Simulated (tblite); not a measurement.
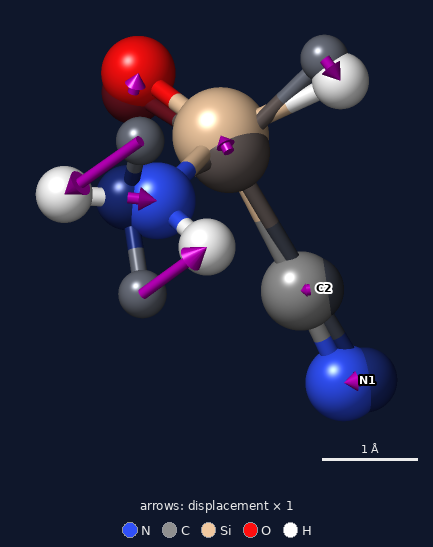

This is a relaxation of CH₃N₂OSi (multiplicity 2). The starting structure is drawn faded, the final one solid; purple arrows show the displacements, at their true length. The two geometries are superimposed by the best rigid fit.

Style: ball-and-stick. Shown from a free direction.

Level of theory: GFN2-xTB geometry optimisation, gas phase in tblite 0.8.0. 

Atoms of which element are displaced furthest, and by how much?

Hydrogen: up to 1.14 Å, against 0.31 Å for nitrogen.

Describe the change and its energy.

Over 62 geometry steps the energy falls by 137.2 kJ/mol. The atom that moves furthest after the best rigid fit is an H atom (1.14 Å). Largest moves by element: H 1.14 Å, N 0.31 Å, O 0.24 Å, Si 0.21 Å, C 0.10 Å. Near-neighbour distances that change, for instance: O–Si 1.730 → 1.516 Å, C–Si 1.811 → 1.929 Å, H–N 1.060 → 1.005 Å, C–N 1.190 → 1.137 Å. Among the angles between lasting bonds that change: C–Si–N 110.2° → 94.8°, N–Si–O 107.3° → 122.2°, C–Si–H 108.1° → 93.6°.

Run time: the GFN2-xTB geometry optimisation behind this (8 atoms in its input) took 0.2 s on one thread of Arm Neoverse V2, with a peak memory of 0.18 GiB. The host was shared with other jobs.
